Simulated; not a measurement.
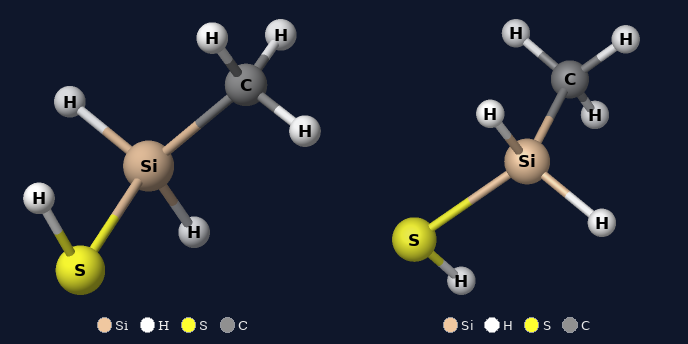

Two views of one molecule.

Computed geometry: PBE0-D4/def2-TZVP optimisation.

What is the molecular formula?

Answer. CH6SSi, 9 atoms: 1 carbon, 6 hydrogen, 1 sulfur and 1 silicon.

Give the symmetry (Schoenflies symbol).

Answer. C1.

Count the bonded pairs by element.

Answer. 3 C–H, 2 Si–H, 1 S–H, 1 S–Si, 1 C–Si. Sticks follow a distance rule.

Run time: the PBE0-D4/def2-TZVP run behind this (9 atoms in its input) needed 39 s (wall time) on 2 threads of Arm Neoverse V2. The host was shared, so the time is rough. The program was a development build.
